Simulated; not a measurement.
# Calculations on GeSiH$_{6}$ and related structures

**1. Relaxation**

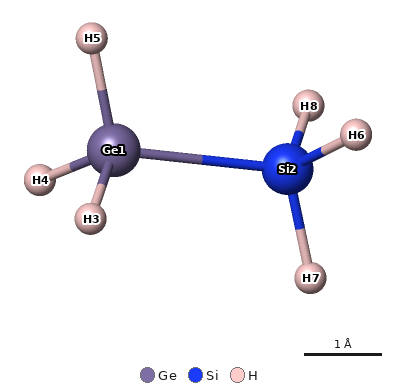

Starting structure of GeSiH6. A ball-and-stick model, seen at a tilt.

Method: RKS PBE0-D4/def2-TZVP.

Input
```yaml
crystal:
  periodic: [false, false, false]
  atoms:
    - {symbol: Ge, position_ang: [-1.420903, 0.402424, 1.140076]}
    - {symbol: Si, position_ang: [0.207495, -1.325296, 0.992194]}
    - {symbol: H, position_ang: [-2.815540, -0.140499, 0.786337]}
    - {symbol: H, position_ang: [-1.097812, 1.558038, 0.176968]}
    - {symbol: H, position_ang: [-1.470363, 0.970392, 2.568379]}
    - {symbol: H, position_ang: [-0.105653, -2.388870, 1.983478]}
    - {symbol: H, position_ang: [0.209930, -1.922645, -0.368466]}
    - {symbol: H, position_ang: [1.560465, -0.782891, 1.284069]}
basis:
  gaussian: {orbitals: def2-TZVP}
hamiltonian: {xc: pbe0, dispersion: d4}
relax: {f_tol: 0.005, max_steps: 200}
```

Launched with:
```bash
dft run in.yaml --threads 8 --pin off --events-out ev --progress --plain --max-ram 19148MiB
```

**Where does the relaxation end?**

The largest move after the best rigid fit is that of H4, 0.037 Å. Largest moves by element: H 0.037 Å, Si 0.005 Å, Ge 0.004 Å. After 5 geometry steps the energy has fallen by less than 0.0005 eV. The largest force component goes from 0.029 to 0.0026 eV/Å.

Step by step:

```
step  E − E(0), eV  largest force component, eV/Å
   0        0.0000                         0.0287
   1       -0.0002                         0.0083
   2       -0.0004                         0.0028
   3       -0.0004                         0.0034
   4       -0.0004                         0.0042
   5       -0.0004                         0.0026
```

Final geometry:

```xyz
8

Ge   -1.4230    0.4016    1.1434
Si    0.2049   -1.3255    0.9967
H    -2.8231   -0.1445    0.8168
H    -1.1017    1.5319    0.1511
H    -1.4550    0.9974    2.5608
H    -0.1140   -2.4132    1.9587
H     0.2262   -1.8919   -0.3779
H     1.5534   -0.7852    1.3133
```

**2. Relaxation**

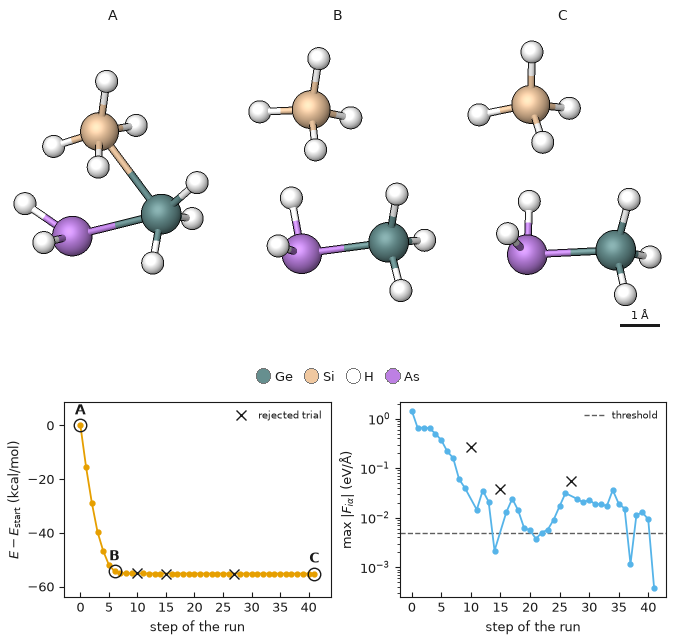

Frames of a relaxation of GeSiAsH$_{9}$ (started from a transition state, displaced along its imaginary mode), marked on the history of the run. Style: ball-and-stick. Shown at a tilt.

Method: RKS PBE0-D4/def2-TZVP.

Input file:
```yaml
crystal:
  periodic: [false, false, false]
  atoms:
    - {symbol: Ge, position_ang: [-1.163352, 0.776133, 0.576239]}
    - {symbol: Si, position_ang: [0.572882, -1.295249, 0.371494]}
    - {symbol: H, position_ang: [-2.525347, 0.664508, -0.170991]}
    - {symbol: H, position_ang: [-0.711336, 2.164458, 0.920991]}
    - {symbol: H, position_ang: [-1.447988, 0.127588, 1.973087]}
    - {symbol: H, position_ang: [1.231810, -1.035707, -0.890886]}
    - {symbol: As, position_ang: [0.241501, 1.143942, -1.645094]}
    - {symbol: H, position_ang: [0.865751, -2.467284, 1.257575]}
    - {symbol: H, position_ang: [-0.817451, -1.654164, -0.131844]}
    - {symbol: H, position_ang: [1.074836, -0.188446, 1.179309]}
    - {symbol: H, position_ang: [1.153481, 0.226104, -2.541552]}
    - {symbol: H, position_ang: [1.525112, 1.538218, -0.898630]}
basis:
  gaussian: {orbitals: def2-TZVP}
hamiltonian: {xc: pbe0, dispersion: d4}
relax: {f_tol: 0.005, max_steps: 200}
```

Launched with:
```bash
dft run in.yaml --threads 8 --pin off --events-out ev --progress --plain --max-ram 19148MiB
```

Describe the path.

H11 moves most after the best rigid fit: 1.42 Å. Largest moves by element: H 1.42 Å, Ge 1.01 Å, Si 0.89 Å, As 0.51 Å. Among the contacts that change: Ge1–Si2 2.711 → 4.497 Å, Si2–As7 3.182 → 4.244 Å, Ge1–As7 2.654 → 2.425 Å, As7–H11 1.574 → 1.523 Å. Bonds break, among them: Ge1–Si2 (2.71 → 4.50 Å). Among the angles between lasting bonds that change: Ge1–As7–H11 134.6° → 92.5°, H5–Ge1–As7 154.2° → 113.1°, H4–Ge1–As7 84.5° → 108.1°. Among other motions, groups turn about Ge1–As7 by about 20°. Over 38 accepted moves (41 points after the start) the energy falls by 55.2 kcal/mol. Largest force component: 1.5 eV/Å at the start, 0.00037 eV/Å at the end. The line search rejected the trial steps at points 10, 15, 27 of the run, counted from 0. The forces were under the threshold at step 14 (counted from 0), but the run went on from there. The run took 92 s on 8 threads of Arm Neoverse V2, on a shared host. From step 0 to 6: H11 moves most (1.11 Å), energy −54.3 kcal/mol. From step 6 to 41: H3 moves most (0.46 Å), energy −0.86 kcal/mol.

| step | E − E(0), kcal/mol | largest force component, eV/Å | note |
| --- | --- | --- | --- |
| 0 | 0.00 | 1.4567 |  |
| 1 | -15.57 | 0.6492 |  |
| 2 | -28.73 | 0.6643 |  |
| 3 | -39.61 | 0.6426 |  |
| 4 | -46.72 | 0.4985 |  |
| 5 | -51.93 | 0.3682 |  |
| 6 | -54.29 | 0.2198 |  |
| 7 | -54.94 | 0.1604 |  |
| 8 | -55.05 | 0.0603 |  |
| 9 | -55.09 | 0.0397 |  |
| 10 | -54.99 | 0.2703 | rejected |
| 12 | -55.12 | 0.0355 |  |
| 13 | -55.12 | 0.0211 |  |
| 15 | -55.12 | 0.0386 | rejected |
| 17 | -55.13 | 0.0243 |  |
| 18 | -55.13 | 0.0141 |  |
| 20 | -55.13 | 0.0056 |  |
| 21 | -55.13 | 0.0037 |  |
| 23 | -55.13 | 0.0057 |  |
| 25 | -55.13 | 0.0170 |  |
| 26 | -55.13 | 0.0314 |  |
| 28 | -55.14 | 0.0239 |  |
| 30 | -55.14 | 0.0230 |  |
| 31 | -55.14 | 0.0188 |  |
| 33 | -55.15 | 0.0173 |  |
| 34 | -55.15 | 0.0362 |  |
| 36 | -55.15 | 0.0154 |  |
| 38 | -55.15 | 0.0113 |  |
| 39 | -55.15 | 0.0130 |  |
| 41 | -55.15 | 0.0004 |  |

**3. Reaction**

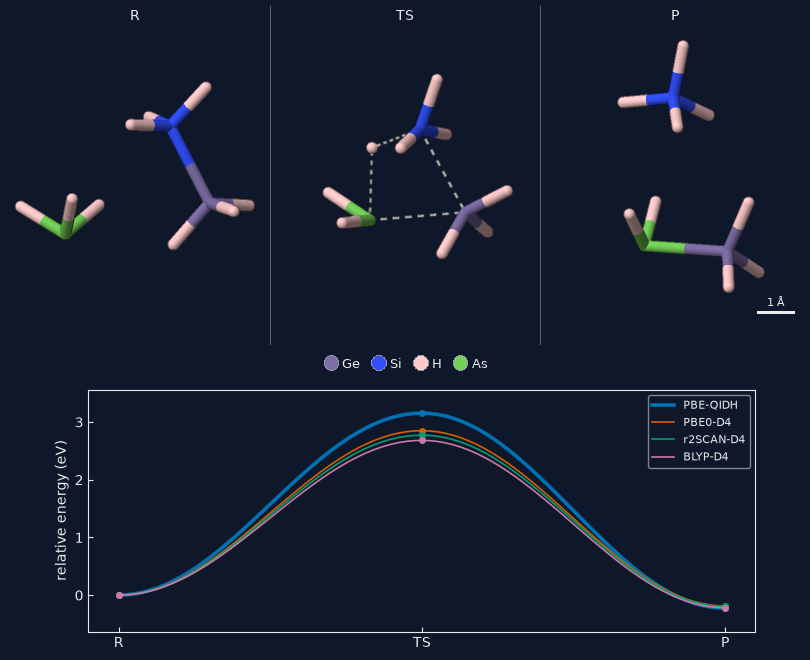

A reaction step of GeSiAsH₉, with its energy diagram. Style: stick. Shown at a tilt. Dashed sticks mark bonds that form or break.

Stationary points at PBE0-D4/def2-TZVP, single-point energies with PBE-QIDH, PBE0-D4, r2SCAN-D4, BLYP-D4 (def2-TZVPP where no basis is named). The energies are electronic, without zero-point or thermal terms, and both ends are the minima reached downhill from the saddle, with any fragments still in contact.

Question: What happens, and what does it cost?

Answer: Counted by bonded pieces, R holds AsH₃ + SiGeH₆ and P holds GeAsH₅ + SiH₄. From R over the saddle to P, bonds form: As–Ge (4.29 → 2.91 → 2.43 Å), H–Si (3.66 → 1.59 → 1.48 Å). Bonds break: Ge–Si (2.38 → 2.61 → 4.50 Å), As–H (1.52 → 2.03 → 4.01 Å). The saddle has one imaginary mode, 823i cm⁻¹. With PBE-QIDH the barrier is 3.15 eV from R and 3.38 eV from P, and P lies 0.23 eV below R.

```tsv
level	barrier from R (eV)	barrier from P (eV)	P less R (eV)
PBE-QIDH	3.15	3.38	−0.23
PBE0-D4	2.85	3.04	−0.19
r2SCAN-D4	2.77	2.97	−0.20
BLYP-D4	2.68	2.90	−0.22
```

At 1 of the 3 structures the mean-field solution behind PBE-QIDH isn't stable (a lower one of broken symmetry exists), so those energies are less reliable.

Limits of the set-up: the start holds two separate molecules, 2.9 Å apart at their closest, whose relative position is a soft coordinate.
